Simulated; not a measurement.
SiH6O: several calculations on one system

## 1. Relaxation

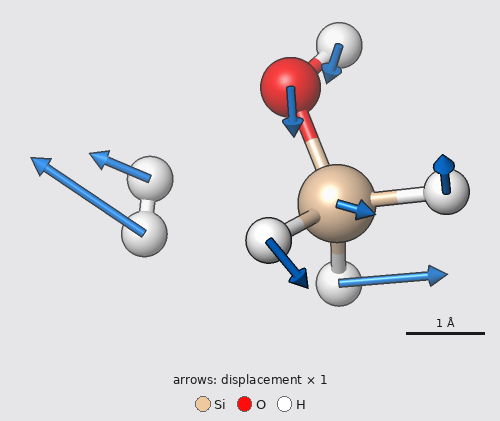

A relaxation of SiH$_{6}$O. The starting structure is drawn; blue arrows show the displacements, at their true length. The two geometries are superimposed by the best rigid fit.

The picture is a ball-and-stick view, seen at a tilt.

The run was meant to prepare an end point of a later path (reaction) calculation, from a guessed geometry; whether the relaxed structure still is that end point isn't judged here.

The calculation used an electronic-structure code, RKS PBE/def2-mTZVP. Settings: no spin polarisation; force threshold 0.03 eV/Å; at most 50 steps.

Atoms of which element are displaced furthest, and by how much?

Hydrogen: up to 1.77 Å, against 0.71 Å for oxygen.

What happened in the run?

An H atom moves most after the best rigid fit: 1.77 Å. By element the largest moves are H 1.77 Å, O 0.71 Å, Si 0.54 Å. Some distances before and after: H–H 0.713 → 0.752 Å. Bond angles that change, for instance: O–Si–H 109.9° → 112.0°. After 25 accepted moves (26 points after the start) the energy has fallen by 18.5 kJ/mol. Largest force component: 1.3 eV/Å at the start, 0.024 eV/Å at the end. The line search rejected the trial step at point 12 of the run, counted from 0. The run took 30 s on 1 thread of Arm Neoverse V2 (shared host), peak memory 0.11 GiB.

Limits of the set-up: the start holds two separate molecules, 2.2 Å apart at their closest, whose relative position is a soft coordinate and is computed without a dispersion correction.

## 2. Relaxation

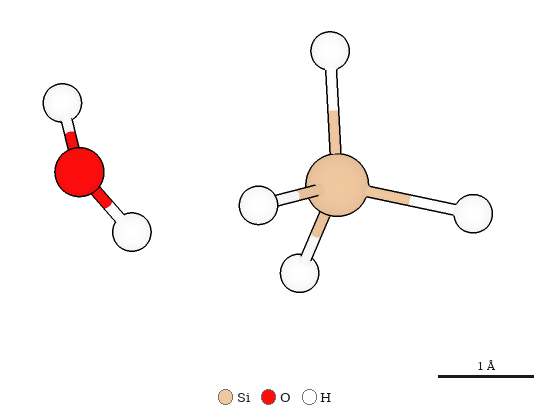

This is the input geometry for a relaxation of SiH$_{6}$O. Style: ball-and-stick. Shown at a tilt.

The run was meant to prepare an end point of a later path (reaction) calculation, from a guessed geometry; whether the relaxed structure still is that end point isn't judged here.

Method: RKS PBE/def2-mTZVP.

Input
```yaml
crystal:
  periodic: [false, false, false]
  atoms:
    - { symbol: Si, position_ang: [0.373055, -0.216681, -0.417225] }
    - { symbol: O, position_ang: [-0.484899, -0.153873, 2.337061] }
    - { symbol: H, position_ang: [-1.105214, -0.861978, 2.593484] }
    - { symbol: H, position_ang: [1.071065, -0.33879, -1.74017] }
    - { symbol: H, position_ang: [0.07354, 1.221636, -0.168637] }
    - { symbol: H, position_ang: [-0.869195, -1.044456, -0.470705] }
    - { symbol: H, position_ang: [1.293382, -0.748966, 0.605819] }
    - { symbol: H, position_ang: [0.378666, -0.626293, 2.228275] }
basis:
  gaussian: { orbitals: def2-mTZVP }
hamiltonian:
  xc: pbe
relax:
  f_tol: 0.03
  max_steps: 50
```

Launched with:
```bash
dft run input.yaml --threads 1 --pin off --max-ram 2048MiB --backend cpu --events-out ev --progress --plain --runs-dir out
```

What does the optimiser find from here?

Answer. After 8 accepted moves (12 points after the start) the energy has fallen by 2.10 kcal/mol. Largest force component: 0.61 eV/Å at the start, 0.021 eV/Å at the end. The line search rejected the trial steps at points 2, 7, 9, 11 of the run, counted from 0. The forces were under the threshold at step 6 (counted from 0), but the run went on from there. The largest move after the best rigid fit is that of H8, 0.73 Å. By element the largest moves are H 0.73 Å, Si 0.17 Å, O 0.15 Å. Some distances before and after: Si1–H7 1.475 → 1.496 Å, O2–H8 0.990 → 0.976 Å.

Step by step:

```json
{"step": "0", "E − E(0), kcal/mol": "0.00", "largest force component, eV/Å": "0.6119", "note": ""}
{"step": "1", "E − E(0), kcal/mol": "-1.44", "largest force component, eV/Å": "0.3109", "note": ""}
{"step": "2", "E − E(0), kcal/mol": "-1.26", "largest force component, eV/Å": "0.4494", "note": "rejected"}
{"step": "3", "E − E(0), kcal/mol": "-1.71", "largest force component, eV/Å": "0.2333", "note": ""}
{"step": "4", "E − E(0), kcal/mol": "-1.89", "largest force component, eV/Å": "0.1202", "note": ""}
{"step": "5", "E − E(0), kcal/mol": "-2.03", "largest force component, eV/Å": "0.0627", "note": ""}
{"step": "6", "E − E(0), kcal/mol": "-2.08", "largest force component, eV/Å": "0.0108", "note": ""}
{"step": "7", "E − E(0), kcal/mol": "-1.99", "largest force component, eV/Å": "0.4915", "note": "rejected"}
{"step": "8", "E − E(0), kcal/mol": "-2.09", "largest force component, eV/Å": "0.0464", "note": ""}
{"step": "9", "E − E(0), kcal/mol": "-2.09", "largest force component, eV/Å": "0.1609", "note": "rejected"}
{"step": "10", "E − E(0), kcal/mol": "-2.10", "largest force component, eV/Å": "0.0029", "note": ""}
{"step": "11", "E − E(0), kcal/mol": "-2.10", "largest force component, eV/Å": "0.0600", "note": "rejected"}
{"step": "12", "E − E(0), kcal/mol": "-2.10", "largest force component, eV/Å": "0.0212", "note": ""}
```

Final geometry:

```xyz
8

Si    0.4481   -0.2196   -0.5744
O    -0.5307   -0.1788    2.4826
H    -1.2287   -0.8596    2.5008
H     0.9155   -0.2754   -1.9983
H     0.1536    1.2001   -0.2216
H    -0.7811   -1.0630   -0.4554
H     1.5366   -0.7675    0.2927
H     0.2172   -0.6055    2.9415
```

After the run, drawn alike:

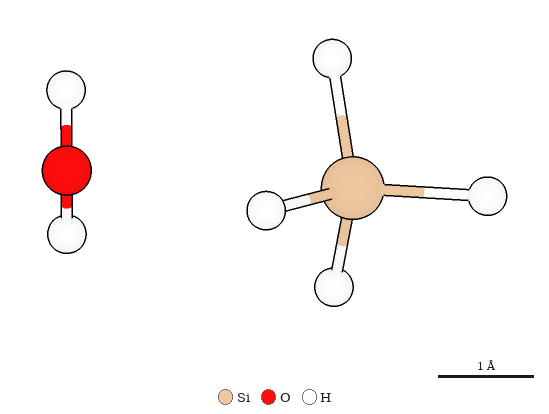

## 3. Path

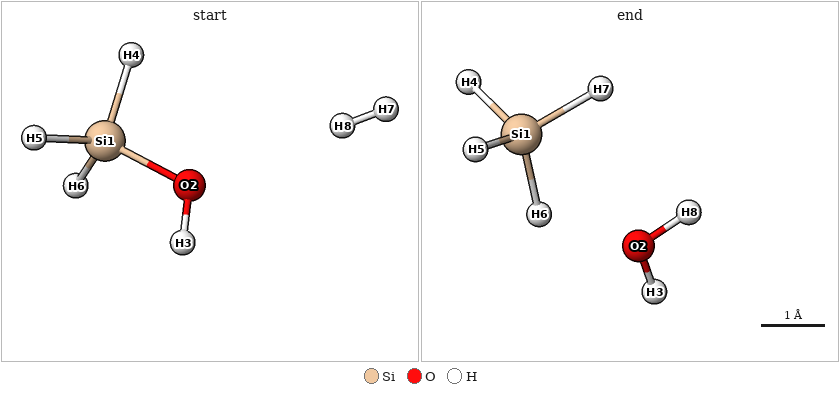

The two relaxed end points of a path for SiH$_{6}$O, made up at the start of SiH₄O and H$_{2}$. The picture is a ball-and-stick view, seen at a tilt.

All numbers below come from RKS PBE/def2-mTZVP.

Settings: 5 movable images; climbing image; force threshold 0.05 eV/Å; iteration limit 60.

Start:
```xyz
8

Si   -0.4431    0.4689   -0.2034
O    -0.2769   -0.4189    1.2106
H    -1.0301   -0.3774    1.8255
H     0.8251    0.2435   -0.9553
H    -0.6203    1.9350    0.0700
H    -1.6127    0.0063   -1.0240
H     2.2174   -2.5508    2.1244
H     1.6710   -2.0758    1.9202
```

End:
```xyz
8

Si    0.4244    0.1339   -0.4884
O    -0.4303   -0.7466    2.4779
H    -1.2337   -1.2787    2.3282
H     0.8275    0.5083   -1.8836
H     0.3898    1.3689    0.3485
H    -0.9266   -0.5043   -0.5505
H     1.4311   -0.8378    0.0400
H     0.2483   -1.4131    2.6958
```

What barrier does the band find between them, and by what path?

Forward barrier 48.1 kcal/mol, backward barrier 37.0 kcal/mol, with image 4 at the top; the reaction energy is +11.1 kcal/mol. Breaking: H7–H8 (0.75 → 1.15 at the top → 2.96 Å), Si1–O2 (1.68 → 1.91 at the top → 3.21 Å). Forming: O2–H8 (2.65 → 1.15 at the top → 0.98 Å), Si1–H7 (4.65 → 1.79 at the top → 1.50 Å). The band converged in 17 iterations. The largest component of the band force went from 7 to 0.033 eV/Å. The climbing image converged on the top of the path. Its vibrational analysis gives one imaginary mode (1233i cm⁻¹), as a transition state must have.

Energies of the converged images:

```csv
image,path (Å),E (kcal/mol)
0,0.00,0.0
1,1.13,0.1
2,2.25,0.4
3,3.38,5.9
4,4.50,48.1
5,6.87,12.1
6,9.25,11.1
```

The geometry at the top of the path:

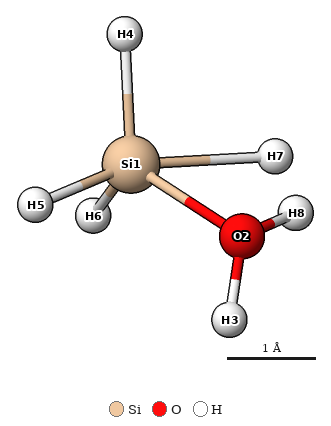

Limits of the set-up: the start holds two separate molecules, 2.7 Å apart at their closest, whose relative position is a soft coordinate and is computed without a dispersion correction.
